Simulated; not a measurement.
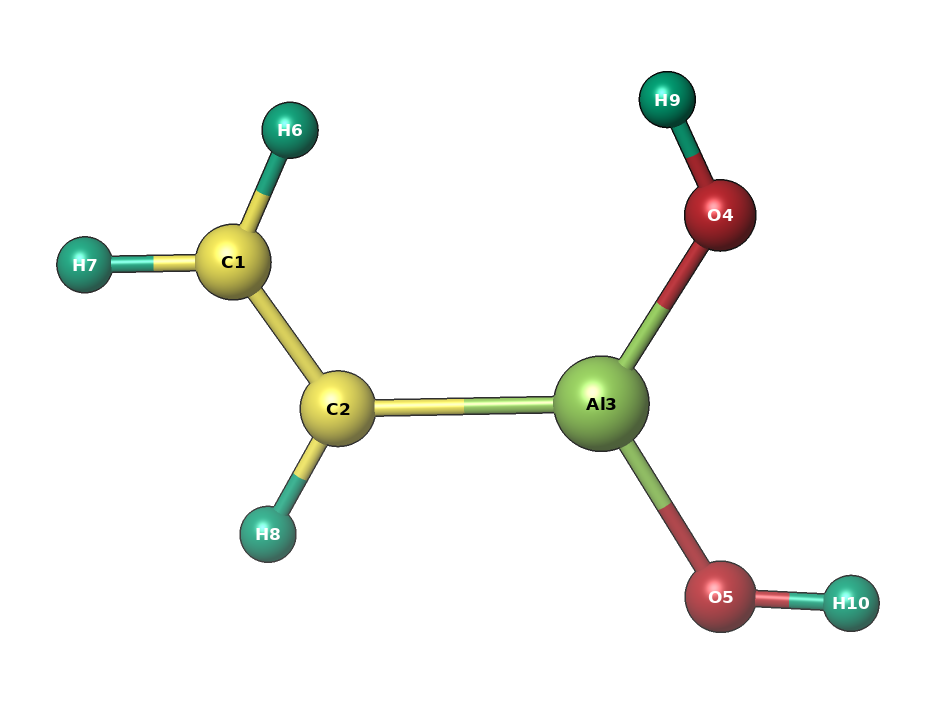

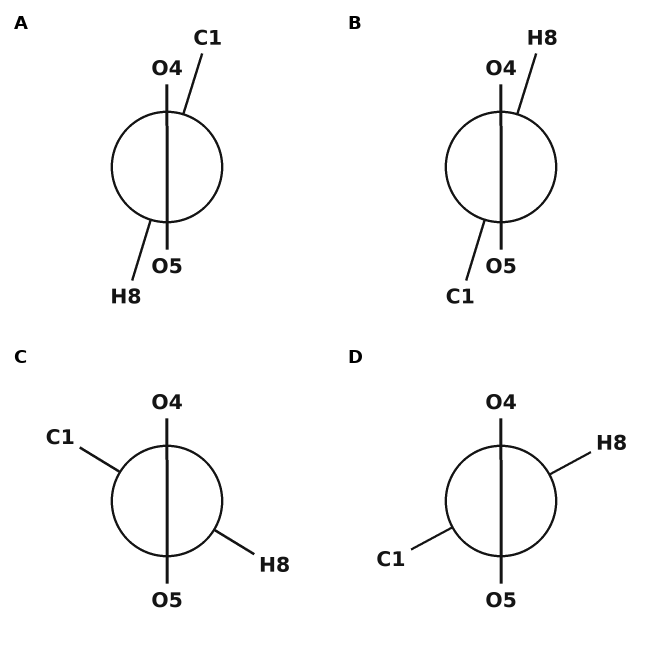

Distant atoms are faded towards the background colour. Bonds that would overlap in a projection are set slightly apart. The geometry was computed by an optimisation with PBE0-D4/def2-TZVP. No frequency run is at hand to confirm it as a minimum.

Q: Which Newman projection shows the view along Al3–C2, with Al3 in front?

A: A. The torsion angle O4–Al3–C2–C1 is 2°, synperiplanar (eclipsed).

Time and hardware: the PBE0-D4/def2-TZVP relaxation behind this (10 atoms in its input) needed 22 s of wall time on 4 threads of Arm Neoverse V1. The host was shared, so the time is rough. The program was a development build.
